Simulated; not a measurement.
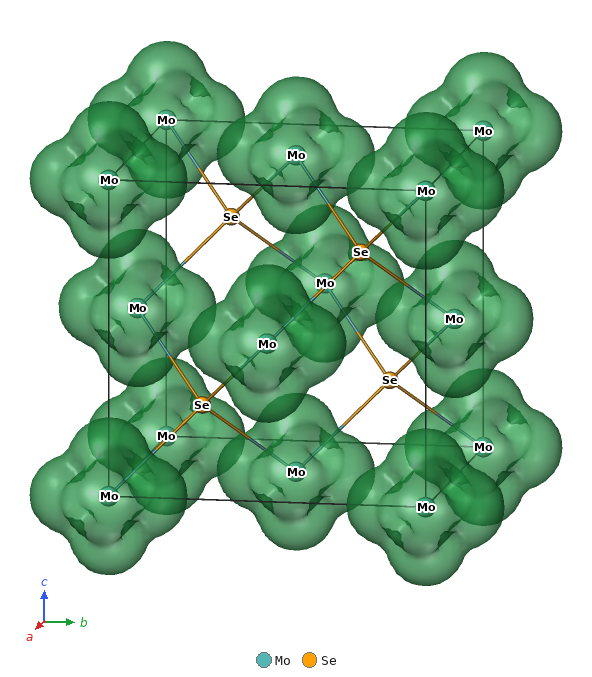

Figure 1: MoSe. Isosurfaces of the magnetisation density (up minus down) at +0.05 (green) and −0.05 e/Å³ (red), seen slightly off an axis. Sticks mark near contacts.

Space group F-43m; started from the zincblende prototype, which need not be the ambient phase; changed on purpose from its base cell (volume × 1.040); computed pressure about −4 GPa in this cell; spin-polarised.

All numbers below come from an electronic-structure code, DFT r2SCAN, scalar-relativistic, plane waves, PAW.

In a PAW calculation such maps are meaningful between the atoms, not at the nuclei.

> Which atoms carry the moments, and with what signs?

The largest spin moments sit on Mo: +1.0 μB (×4) in one cell of 8 atoms: parallel main moments, as the calculation's own cell holds one site of this kind. The cell of the calculation (2 atoms) carries 1.3 μB of net spin moment. Only one sign reaches the isovalue.

The r2SCAN single point behind this (2 atoms in its input) took 24 s on 2 threads of Arm Neoverse V2, with a peak memory of 0.53 GiB. The host was shared with other jobs. The program was a development build.
